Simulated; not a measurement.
Run report: Al₄CoNi₃, single-point calculation

System: Al₄CoNi₃ (P4/mmm, 8 atoms in the cell).
Method: DFT, PBE, plane waves, PAW, spin-polarised.

The structure was made by a generator, so it may or may not be a known phase. Figures and captions count atoms from 1; the log counts them from 0 in places.

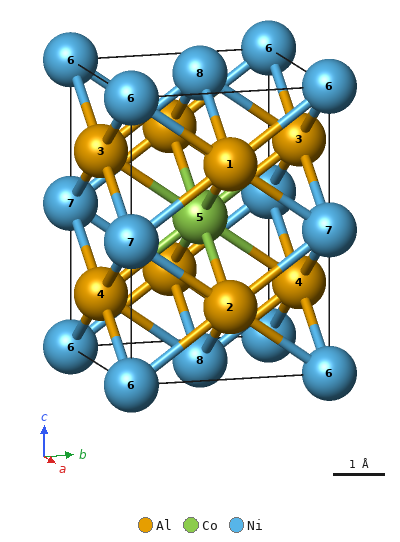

Figure 1. The structure (ball-and-stick view of the cell of the calculation, seen slightly off an axis; atoms are numbered from 1 in the order of the input). Near neighbours in the crystal (not all of them lie inside the picture): Al has 2 Co at 2.49 Å and 6 Ni at 2.49 to 2.50 Å; Co has 8 Al at 2.49 Å; Ni has 8 Al at 2.49 to 2.50 Å.

**Summary**

| quantity | value |
| --- | --- |
| outcome | converged |
| space group (tolerance 0.01 Å) | P4/mmm (123) |
| electrons treated | 83 |
| free energy | −24800.3158 eV |
| Fermi energy | 13.909 eV |
| gap on the k-point mesh | none (metallic) |
| net moment of the cell | 0.83 μB |
| integrated absolute moment | 0.96 μB |
| pressure | 0.02 GPa |
| largest force (length of the vector) | 0.002 eV/Å |
| hardware | 1 thread of Intel Xeon (Granite Rapids), 192 GiB of memory available, shared host |
| wall time | 55 s |
| peak memory | 1.1 GiB |

Settings chosen away from the usual ones: scf.convergence.dr2_threshold set to 0.0001; basis.ecutrho_ratio set to 9. These settings are looser than, or depart from, a standard set-up, so the numbers are not reference values for this system. Notes on the run: the SCF threshold is loose for the printed forces; the SCF threshold is looser than advised for the printed stress.

**Input**
```yaml
crystal:
  lattice:
    - [4.0831346447, 0.0, 0.0]
    - [0.0, 4.0831346447, 0.0]
    - [0.0, 0.0, 5.7670760598]
  atoms:
    - { symbol: Al, position: [0.0, 0.5, 0.7486609523] }
    - { symbol: Al, position: [0.0, 0.5, 0.2513390477] }
    - { symbol: Al, position: [0.5, 0.0, 0.7486609523] }
    - { symbol: Al, position: [0.5, 0.0, 0.2513390477] }
    - { symbol: Co, position: [0.5, 0.5, 0.5], spin: 0.66 }
    - { symbol: Ni, position: [0.0, 0.0, 0.0] }
    - { symbol: Ni, position: [0.0, 0.0, 0.5], spin: 0.15 }
    - { symbol: Ni, position: [0.5, 0.5, 0.0] }
basis:
  ecutwfc: 420
  ecutrho_ratio: 9
kpoints:
  mp_grid: { grid: [10, 10, 8] }
hamiltonian:
  xc: pbe
scf:
  occupations: { method: gaussian, width: 0.1 }
  convergence: { dr2_threshold: 0.0001 }
output:
  forces: true
  eigenvalues: true
  stress: true
magnetization:
  spin_polarized: true
```

Launch command:
```bash
dft run input.yaml --threads 1 --pin off --max-ram 2560MiB --backend cpu --events-out ev --progress --plain --runs-dir out
```

**The program's output**
```
Warning: scf.convergence.dr2_threshold = 1e-4 eV is looser than this run's default, which is 1e-7 eV or tighter. The error in the forces grows as the threshold's square root, so leave the key out unless less accurate forces are enough
Warning: output.stress: scf.convergence.dr2_threshold = 1e-4 eV is looser than the 8e-10 eV advised for a printed stress (1e-10 eV for each atom of the cell: 8). What an SCF threshold leaves in a stress goes as its square root, and in the free energy as the threshold itself, and one threshold admits the most on a small cell: of the crystals measured, under no hybrid functional and no lock of the moments, on runs that ended without the residual-converged pass, on stresses that held no estimate of that error, the worst erred by over 100 MPa in a component at 1e-7 eV an atom and by under 5 at 1e-10. Set scf.convergence.dr2_threshold to 8e-10 eV or tighter. The threshold is an SCF's pass mark: one that does not reach it within its budget of iterations ends unconverged, or closes short of it on a stop that the run arms, and scf.convergence.dr2_threshold's page says what that costs each kind of run
Engine: dft, x86_64-unknown-linux-gnu
Pseudopotentials: kind: paw
Pseudopotential: Al, paw, valence charge 3, recommended cutoff 420 eV (normal), Al.paw
Pseudopotential: Co, paw, valence charge 17, recommended cutoff 420 eV (normal), Co.paw
Pseudopotential: Ni, paw, valence charge 18, recommended cutoff 420 eV (normal), Ni.paw
Functional definition: PBE
  parameter kappa = 0.804
  parameter beta = 0.06672455060314922
  exchange = pbe_x(kappa = kappa, mu = beta*pi^2/3)
  correlation = pbe_c(beta = beta)
Crystal: 8 atoms, lattice volume = 96.149 Å³
Basis set: ecut = 420 eV, 1891 PW (Γ), exchange–correlation on 90×90×120 points (8 copies of the dense FFT grid, shifted against one another)
Bands: 51, of which v1, the nominal top of the filled ones, is band 42 counted from 1 (41 counted from 0)
Symmetry: 16 space group operations
Space group: P4/mmm (ITA 123), of the structure as read, at distance tolerance 4.6e-5 Å
Magnetic group: BNS 123.339 (UNI 999), of the structure as read, at distance tolerance 4.6e-5 Å
k-points: 105 of 800
Non-local potential: Al, projectors of the file, l = 0: 2, l = 1: 2, l = 2: 1
Non-local potential: Co, projectors of the file, l = 0: 3, l = 1: 2, l = 2: 3, l = 3: 1
Non-local potential: Ni, projectors of the file, l = 0: 3, l = 1: 2, l = 2: 3, l = 3: 1
PAW form: soft (Blöchl's): semilocal exchange-correlation on the pseudo side does not see the compensation charge
PAW one-centre angular grid: Al, 110 points (default); XC on 64 Gauss nodes
PAW one-centre angular grid: Co, 590 points (default); XC on 64 Gauss nodes
PAW one-centre angular grid: Ni, 590 points (default); XC on 64 Gauss nodes
Initial density: superposition of atomic densities (chi_scale 0.1, normalization cell)
Starting moments: Σ|m| = 0.81 μB on 2 of 8 sites
Initial wavefunctions: pseudopotential atomic-orbital guess
Functional: x = pbe(κ = 0.804, μ = 0.2195149727645171), c = pbe(β = 0.06672455060314922)
iter 1 solved again at ethr=1.86e-3 eV; its pass at ethr=3.10e-3 eV (dr2=1.55e0 eV) is discarded
SCF iter   1: F=—  HF=-24794.219645 eV  |F-HF|=—  |Δ(HF+E_count)|=         —  Δρ=4.34e-2 (↑1.53e-2 ↓4.34e-2)  dr2=1.57e0  dr2_m=3.48e-1  M=1.327 μB ∫|m|=1.451 μB  β_m=0.30  ethr=1.86e-3  ⟨swp⟩=1.4  Hψ=54340  notcnv=0
Mixer restart at iter 1: flushing history
preconditioner: auto → Kerker (q_TF=auto, 2.662 Å⁻¹)  [metal: Δε(μ)=0.001 eV  Ē_g=6.205 eV  σ=0.100 eV  W_gap=0.01  n_scr=28 (ndim 8)  ℏωp=27.0 eV  f_vac=0.000  D(μ)=5.17/eV (n_scr^D=48)]
spin=Collinear: Kerker preconditioning applied to the charge; magnetization (m = ρ↑ − ρ↓) channel mixes plain (no charge-response kernel on spin).
SCF iter   2: F=—  HF=-24794.868835 eV  |F-HF|=—  |Δ(HF+E_count)|=   6.49e-1  Δρ=2.60e-2 (↑2.60e-2 ↓1.91e-2)  dr2=1.38e0  dr2_m=1.23e-1  M=1.209 μB ∫|m|=1.345 μB  β_m=0.34  ethr=1.86e-3  ⟨swp⟩=2.0  Hψ=16186  notcnv=0
SCF iter   3: F=—  HF=-24797.350276 eV  |F-HF|=—  |Δ(HF+E_count)|=    2.48e0  Δρ=1.84e-2 (↑1.84e-2 ↓1.40e-2)  dr2=1.09e0  dr2_m=3.57e-2  M=1.149 μB ∫|m|=1.285 μB  β_m=0.43  ethr=1.66e-3  ⟨swp⟩=2.6  Hψ=16873  notcnv=0  defer=609
SCF iter   4: F=—  HF=-24799.604342 eV  |F-HF|=—  |Δ(HF+E_count)|=    2.25e0  Δρ=1.69e-2 (↑1.56e-2 ↓1.69e-2)  dr2=1.04e0  dr2_m=4.01e-3  M=0.990 μB ∫|m|=1.131 μB  β_m=0.61  ethr=1.31e-3  ⟨swp⟩=2.1  Hψ=14637  notcnv=0  defer=621
SCF iter   5: F=—  HF=-24800.376736 eV  |F-HF|=—  |Δ(HF+E_count)|=   7.72e-1  Δρ=1.45e-2 (↑7.34e-3 ↓1.45e-2)  dr2=4.21e-1  dr2_m=1.87e-2  M=0.827 μB ∫|m|=0.962 μB  β_m=0.57  ethr=1.25e-3  ⟨swp⟩=2.5  Hψ=18617  notcnv=0  defer=636
SCF iter   6: F=—  HF=-24800.327313 eV  |F-HF|=—  |Δ(HF+E_count)|=   4.94e-2  Δρ=5.88e-3 (↑5.88e-3 ↓4.81e-3)  dr2=5.66e-2  dr2_m=4.35e-4  M=0.811 μB ∫|m|=0.935 μB  β_m=0.78  ethr=5.07e-4  ⟨swp⟩=2.0  Hψ=16208  notcnv=0  defer=636
SCF iter   7: F=—  HF=-24800.312648 eV  |F-HF|=—  |Δ(HF+E_count)|=   1.47e-2  Δρ=3.80e-3 (↑3.30e-3 ↓3.80e-3)  dr2=2.94e-2  dr2_m=1.88e-4  M=0.819 μB ∫|m|=0.942 μB  β_m=0.81  ethr=6.82e-5  ⟨swp⟩=1.7  Hψ=12824  notcnv=0  defer=617
SCF iter   8: F=—  HF=-24800.315045 eV  |F-HF|=—  |Δ(HF+E_count)|=   2.40e-3  Δρ=2.76e-3 (↑2.46e-3 ↓2.76e-3)  dr2=1.70e-2  dr2_m=6.76e-5  M=0.821 μB ∫|m|=0.944 μB  β_m=0.58  ethr=3.55e-5  ⟨swp⟩=2.0  Hψ=15966  notcnv=0  defer=622
SCF iter   9: F=—  HF=-24800.314857 eV  |F-HF|=—  |Δ(HF+E_count)|=   1.88e-4  Δρ=6.33e-4 (↑2.97e-4 ↓6.33e-4)  dr2=5.50e-4  dr2_m=3.57e-5  M=0.828 μB ∫|m|=0.951 μB  β_m=0.79  ethr=2.05e-5  ⟨swp⟩=2.0  Hψ=14504  notcnv=0  defer=621
SCF iter  10: F=—  HF=-24800.315765 eV  |F-HF|=—  |Δ(HF+E_count)|=   9.08e-4  Δρ=4.76e-4 (↑3.84e-4 ↓4.76e-4)  dr2=5.11e-4  dr2_m=3.10e-6  M=0.830 μB ∫|m|=0.954 μB  β_m=0.81  ethr=6.62e-7  ⟨swp⟩=2.0  Hψ=14622  notcnv=0  defer=621
SCF iter  11: F=—  HF=-24800.315853 eV  |F-HF|=—  |Δ(HF+E_count)|=   8.79e-5  Δρ=1.72e-4 (↑1.43e-4 ↓1.72e-4)  dr2=6.10e-5  dr2_m=7.91e-7  M=0.832 μB ∫|m|=0.957 μB  β_m=0.61  ethr=6.16e-7  ⟨swp⟩=2.0  Hψ=14618  notcnv=0  defer=622
SCF iter  12: F=—  HF=-24800.315836 eV  |F-HF|=—  |Δ(HF+E_count)|=   1.64e-5  Δρ=1.34e-4 (↑1.27e-4 ↓1.34e-4)  dr2=3.81e-5  dr2_m=3.96e-7  M=0.833 μB ∫|m|=0.957 μB  β_m=0.53  ethr=7.35e-8  ⟨swp⟩=2.0  Hψ=19221  notcnv=0  defer=622
SCF iter  13: F=-24800.315785 eV  HF=-24800.315851 eV  |F-HF|=6.55e-5  |Δ(HF+E_count)|=   1.45e-5  Δρ=1.78e-4 (↑1.43e-4 ↓1.78e-4)  dr2=7.11e-5  dr2_m=7.07e-7  M=0.833 μB ∫|m|=0.957 μB  ethr=4.59e-8  ⟨swp⟩=8.7  Hψ=42696  notcnv=0
SCF 1 converged in 13 iterations: F = -24800.315785 eV  dr2 = 7.11e-5
  greatest PAW one-centre occupation: 1.001 electrons in one spin orbital (limit 2), on the Co atom at site 4 (counted from 0), in its partial waves of l = 1
```

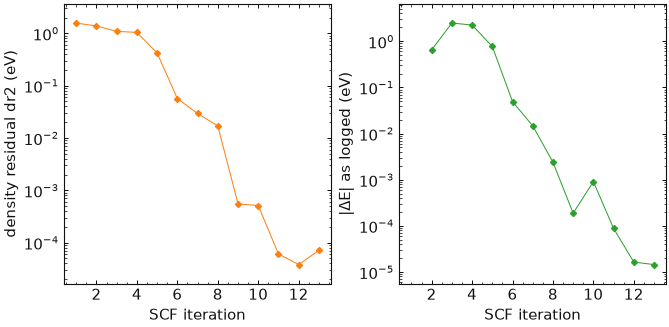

Figure 2. Convergence of the self-consistent field: density residual dr2 and size of the energy change against the SCF iteration. The residual falls almost steadily, with no more than small rises.

```
solved again in the potential of the output density, not every published eigenvalue holds within its bar: in spin ↑, 2039 eigenvalues moved, the lowest at band 0; the one that moved furthest (k=104, band 1), published at -89.527 eV, moved by 0.045 eV, against a bar of 0.010 eV; in spin ↓, 2411 eigenvalues moved, the lowest at band 0; the one that moved furthest (k=104, band 1), published at -89.409 eV, moved by 0.045 eV, against a bar of 0.010 eV (bands and k-points counted from 0; bands.shift_under_output_density.table_levels in the report). At each k-point, in each spin channel, the i-th published eigenvalue, in ascending order, is compared with the i-th on the output side: "moved" is said of an eigenvalue by its index, where the two differ by more than its bar. The level there was still moving when the self-consistency loop ended, or the two rows pair different levels: a move about equal to the distance to the next published one (band + 1 or band - 1 at that k-point) is a sign that the rows do. An eigenvalue that was not read stands at or over a band that did not come within the tolerance in that solve, or its shift or its bar came out as no number: whether it is settled is not known. No published value changes. The table publishes no pair of band edges (a metal's, for one, or one whose gap the smearing's tails bridge, one under two Fermi levels, one with no empty band)
SCF converged after 13 iterations
Magnetization: 0.8329 μB (41.9165 up, 41.0835 down)
Absolute magnetization: 0.9603 μB (∫|ρ↑−ρ↓|, with the PAW one-centre terms)
Spin contamination: 0.0482 ħ² per cell (⟨S²⟩ above its minimum at these occupations)
Per-site moments (μB) at R_I (Å): [(-0.0011876910222435165, 1.0291430130552353), (-0.0011876910222434897, 1.0291430130552355), (-0.0011876910222436265, 1.0291430130552353), (-0.001187691022243597, 1.0291430130552355), (0.6007441213719952, 1.0291430130552353), (0.0222110854299069, 1.0328181610178406), (0.13883545209550333, 1.0291430130552353), (0.09452842756695624, 1.0328181610178406)]
Free energy (F): -24800.315785 eV
Harris-Foulkes:  -24800.315851 eV  (|F-HF|=6.55e-5)
Internal energy: -24800.291682 eV  (E = F + TS)
E sigma→0 (E₀):  -24800.303734 eV
Entropy (-TS):   -0.024103 eV (-3.013 meV/atom)
Fermi energy:    13.909311 eV
--- Per-component energies (eV) ---
  E_band       = -1309.319091
  E_kinetic    = 1413.976589
  E_local      = -17085.122727  (includes V_loc(G=0)·N_el)
  E_nonlocal   = 2409.873250
  E_hartree    = 7356.026481
  E_xc         = -578.675264
  E_vxc        = -657.497280  (∫ρ·V_xc dr)
  E_paw        = -8286.125977  (= ΣΔE_a)
  E_vpaw       = -2101.896808  (= ΣTr[D̂ρ^β])
  E_aug_tail   = 0.000112  (compensation charges beyond the density's cutoff)
  E_ewald      = -10030.244146
  E_smearing   = -0.024103  (= −TS)
  E_closure    = -0.000000  (closes the sum)
  Σ components = -24800.315785   (vs F -24800.315785, Δ=0.00e0)
--- Forces (eV/Å), atoms counted from 1 ---
  atom   1  Al     0.00000000     0.00000000     0.00198683
  atom   2  Al    -0.00000000     0.00000000    -0.00198683
  atom   3  Al     0.00000000     0.00000000     0.00198683
  atom   4  Al    -0.00000000     0.00000000    -0.00198683
  atom   5  Co     0.00000000    -0.00000000    -0.00000000
  atom   6  Ni    -0.00000000    -0.00000000     0.00000000
  atom   7  Ni     0.00000000     0.00000000     0.00000000
  atom   8  Ni     0.00000000    -0.00000000    -0.00000000
  max |Σ_I F_I| component: 1.30e-18 eV/Å
--- Stress (GPa, compression-positive) ---
        0.015662       0.000000      -0.000000
        0.000000       0.015662      -0.000000
       -0.000000      -0.000000       0.040695
  P = ⅓ Tr σ = 0.0240 GPa (0.240 kbar)
--- Band table (eV; the first three rows and the last of 210) ---
  k-point 0 ↑: bands = ["-89.6191", "-89.5267", "-89.3885", "-81.0512", "-50.0397", "-50.0397", "-49.9992", "-49.9543", "-49.9267", "-49.9267", "-49.8148", "-49.7948", "-49.7948", "-44.3828", "-44.3522", "-44.3522", "2.8252", "7.0300", "7.1671", "8.6002", "9.8265", "9.8265", "9.8298", "10.5048", "10.6301", "10.6347", "11.0525", "11.0525", "11.1080", "11.6312", "11.6312", "11.9570", "11.9570", "12.3808", "12.5270", "12.5270", "12.6303", "12.8656", "12.8988", "12.9895", "13.3097", "15.4432", "15.9345", "15.9351", "15.9351", "16.4946", "17.5587", "18.4682", "18.4682", "18.4721", "19.3980"]
  k-point 1 ↑: bands = ["-89.6191", "-89.5267", "-89.3885", "-81.0512", "-50.0397", "-50.0397", "-49.9991", "-49.9543", "-49.9267", "-49.9267", "-49.8148", "-49.7948", "-49.7948", "-44.3828", "-44.3522", "-44.3522", "2.8972", "6.1681", "8.0680", "8.6395", "9.7730", "9.8507", "9.8507", "10.5663", "10.6395", "10.6471", "10.9115", "10.9115", "11.0888", "11.6968", "11.6968", "12.0929", "12.0929", "12.3819", "12.5116", "12.5116", "12.6285", "12.7862", "12.8658", "12.9891", "13.3517", "15.4483", "15.6188", "15.6188", "15.8899", "16.5027", "17.3738", "18.6554", "18.8260", "18.8825", "18.8826"]
  k-point 2 ↑: bands = ["-89.6191", "-89.5267", "-89.3885", "-81.0512", "-50.0397", "-50.0397", "-49.9989", "-49.9543", "-49.9267", "-49.9267", "-49.8151", "-49.7948", "-49.7948", "-44.3828", "-44.3522", "-44.3522", "3.1122", "5.3227", "8.7538", "8.9959", "9.6169", "9.9229", "9.9229", "10.5937", "10.6598", "10.6598", "10.6957", "10.7932", "11.0348", "11.7912", "11.7912", "12.2885", "12.2885", "12.3846", "12.4660", "12.6142", "12.6142", "12.6242", "12.8663", "12.9881", "13.5357", "14.9785", "14.9785", "15.4631", "15.7951", "16.5267", "17.1141", "17.2799", "19.5784", "19.7365", "19.7365"]
  k-point 104 ↓: bands = ["-89.4439", "-89.4092", "-89.3695", "-80.3513", "-49.8588", "-49.8588", "-49.8494", "-49.8251", "-49.8225", "-49.8225", "-49.7903", "-49.7769", "-49.7769", "-43.6795", "-43.6795", "-43.6772", "7.6837", "7.6837", "7.6840", "7.6840", "8.2471", "8.2497", "8.2774", "8.4273", "11.3728", "11.3910", "11.4288", "11.4288", "11.5089", "11.5401", "11.5401", "11.6751", "11.7539", "11.7914", "11.8536", "12.1371", "12.1371", "12.5603", "12.6758", "12.6758", "13.2433", "13.2600", "13.8009", "14.1304", "18.6406", "18.6406", "18.7253", "18.8145", "18.8888", "18.9552", "18.9552"]
```
